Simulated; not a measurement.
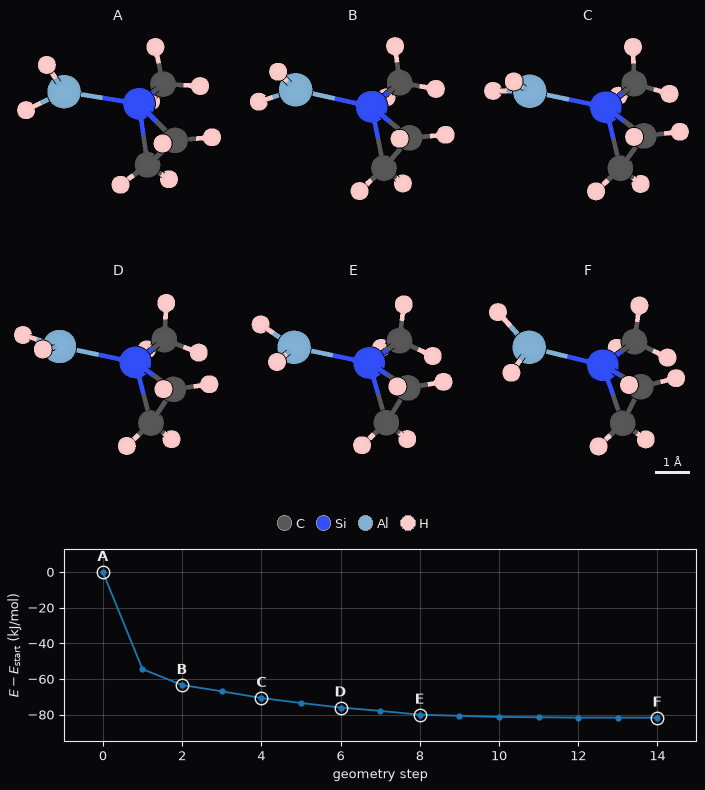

Frames of a relaxation of C$_{3}$H$_{9}$AlSi (coarse preliminary run), marked on the history of the run. Style: ball-and-stick. Shown from a free direction.

The start comes from a force field.

The calculation used RKS PBE-D4/def2-SVP.

Input
```yaml
crystal:
  periodic: [false, false, false]
  atoms:
    - {symbol: C, position_ang: [-1.489600, 1.156500, 0.176400]}
    - {symbol: Si, position_ang: [0.111200, 0.381700, -0.127600]}
    - {symbol: Al, position_ang: [1.843900, 0.716200, 1.393800]}
    - {symbol: C, position_ang: [-0.095400, -1.470900, -0.268500]}
    - {symbol: C, position_ang: [0.220600, -0.865700, -1.565100]}
    - {symbol: H, position_ang: [-2.025800, 0.758500, 1.047800]}
    - {symbol: H, position_ang: [-1.359400, 2.287100, 0.350500]}
    - {symbol: H, position_ang: [-2.144300, 1.079700, -0.734100]}
    - {symbol: H, position_ang: [3.262400, 1.360500, 0.954700]}
    - {symbol: H, position_ang: [1.689300, 0.300700, 2.961300]}
    - {symbol: H, position_ang: [-1.243100, -1.796700, -0.199700]}
    - {symbol: H, position_ang: [0.643800, -2.106500, 0.200900]}
    - {symbol: H, position_ang: [-0.654200, -0.751400, -2.302900]}
    - {symbol: H, position_ang: [1.227600, -1.078800, -1.858700]}
basis:
  gaussian: {orbitals: def2-SVP}
hamiltonian: {xc: pbe, dispersion: d4}
relax: {f_tol: 0.03, max_steps: 200}
```

Command:
```bash
dft run in.yaml --threads 4 --pin off --events-out ev --progress --plain --max-ram 10444MiB
```

**What happens along the run?**

H10 moves most after the best rigid fit: 1.63 Å. By element the largest moves are H 1.63 Å, Si 0.39 Å, C 0.29 Å, Al 0.15 Å. Among the contacts that change: C1–Si2 1.804 → 1.897 Å, C4–H11 1.195 → 1.104 Å, Si2–Al3 2.330 → 2.398 Å, Si2–C4 1.869 → 1.924 Å. Bond angles that change, for instance: H13–C5–H14 124.0° → 113.1°, Al3–Si2–C4 105.9° → 114.4°, Al3–Si2–C5 122.9° → 114.4°. The energy falls by 81.7 kJ/mol in 14 geometry steps. The largest force component goes from 3.4 to 0.0064 eV/Å. From step 0 to 2: H9 moves most (0.28 Å), energy −63.4 kJ/mol. From step 2 to 4: H10 moves most (0.34 Å), energy −7.24 kJ/mol. From step 4 to 6: H9 moves most (0.39 Å), energy −5.36 kJ/mol. From step 6 to 8: H9 moves most (0.38 Å), energy −4.04 kJ/mol. From step 8 to 14: H10 moves most (0.46 Å), energy −1.65 kJ/mol.

Run time: a run of the calculation behind this (14 atoms in its input) needed 25 s of wall time on 4 threads of Arm Neoverse V1. The host was shared, and the program was a development build.
